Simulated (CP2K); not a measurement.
# The C K edge of chlorobenzene in the gas phase

The C K edge of one free molecule of chlorobenzene (C₆H₅Cl), computed by linear-response time-dependent DFT in CP2K (PBE with 45 % exact exchange, aug-pc-1 basis) at a relaxed geometry; the core level is corrected by the GW2X method. Each line is drawn as a Gaussian of 0.5 eV full width. Dashed lines mark the ionisation thresholds.

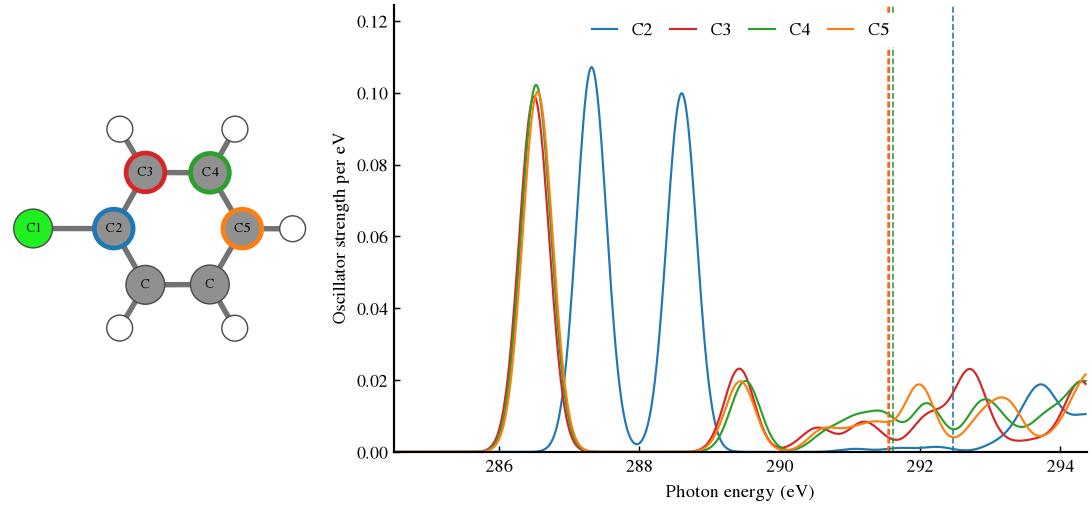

The first maxima lie at 286.5 eV for C3 (bonded to two C and H), 286.5 eV for C4 (bonded to two C and H), 286.6 eV for C5 (bonded to two C and H) and 287.3 eV for C2 (bonded to two C and Cl). The level of C2 is the deepest: its ionisation energy, 292.5 eV, exceeds that of C5 by 0.9 eV. C3 and C4 stand for several atoms each with the same bonds; the curves are for one atom. Against measured spectra such C 1s lines come out up to 2.5 eV too high, by how much varies from molecule to molecule. Vibrations aren't included. Past the threshold the finite basis replaces the continuum by separate lines, which shouldn't be read one by one.

Run time: 33 s on 4 threads of Arm Neoverse V1, shared host (CP2K, core-level spectrum, PBEh(45%), all-electron, C6H5Cl, 12 atoms, basis aug-pc-1).
